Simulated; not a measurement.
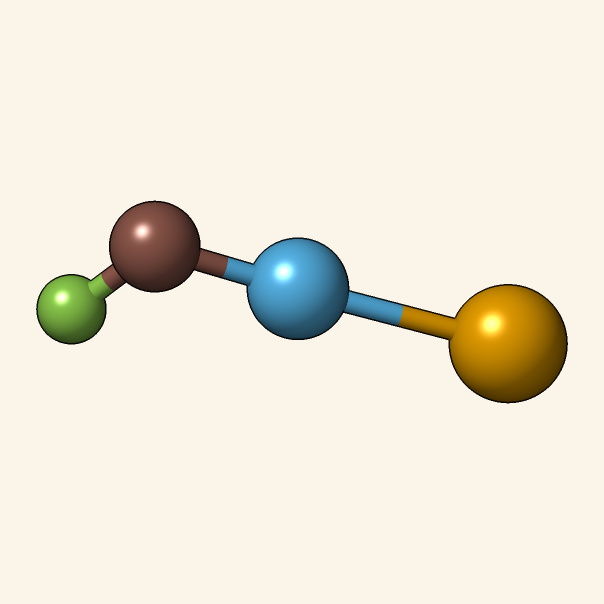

The picture shows a molecular structure as a ball-and-stick model. Colours: boron blue, silicon orange, oxygen brown, hydrogen green.

Computed geometry: PBE0-D4/def2-TZVP optimisation. No frequency run is at hand to confirm it as a minimum.

Description:

The molecule is BHOSi. All atoms lie on one plane. Coordination: 1 B linear; 1 O bent.

The parts below concern this one geometry. Atoms keep their numbers from picture to picture.

**Electronic properties**

No frequency run is at hand to confirm it as a minimum. Properties computed with RKS PBE0-D4/def2-TZVPP.

Question: What is the HOMO–LUMO gap?

Answer: 1.60 eV.

Question: Give the HOMO energy (Kohn–Sham orbital) at this level.

Answer: −5.12 eV.

**Dipole moment**

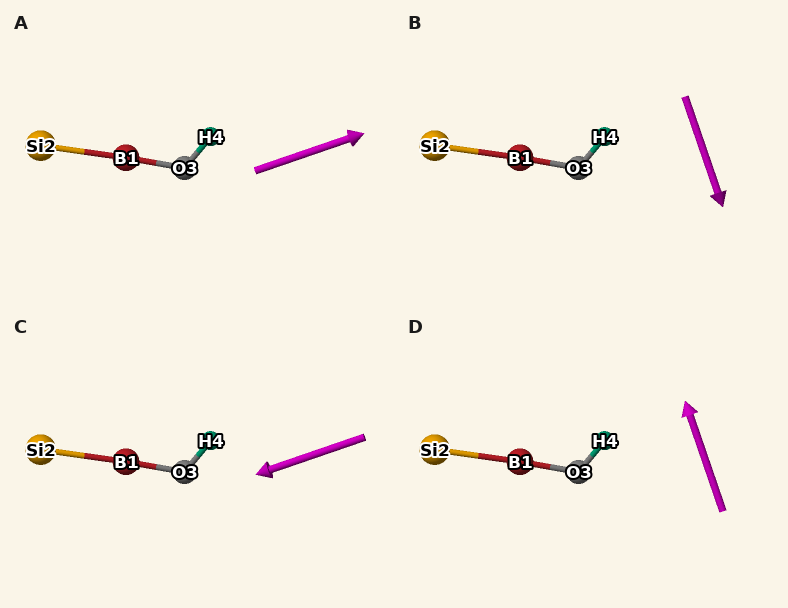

The same molecule four times, each with an arrow. No frequency run is at hand to confirm it as a minimum. Level of theory: RKS PBE0-D4/def2-TZVP.

Question: Which arrow points along the dipole moment, from the negative to the positive end?

Answer: A. The dipole moment is 2.89 D; it points from the side of Si2 to the side of H4 (the outermost atoms at the two ends).

**Charges**

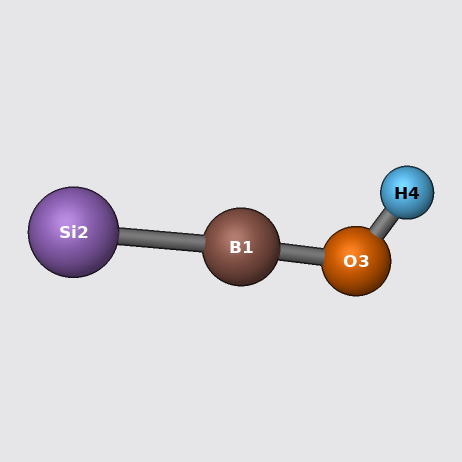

The questions are on Mulliken charges. No frequency run is at hand to confirm it as a minimum. Properties computed with RKS PBE0-D4/def2-TZVP.

List the Mulliken charges.

```tsv
atom	value (e)
B1	0.06
Si2	−0.11
O3	−0.32
H4	0.36
```

Mulliken values depend strongly on the basis set and can even reverse the polarity of a bond.

Wall time of the runs with 4 atoms in the input: PBE0-D4/def2-TZVPP, 1.7 s; PBE0-D4/def2-TZVP, 10 s. They ran on 2 threads of Arm Neoverse V2. Launch command: `dft run in.yaml --threads 2 --pin off --events-out ev --progress --plain --max-ram 4352MiB`. This isn't a like-for-like benchmark. The hosts were shared, so the times are rough. The program was a development build.
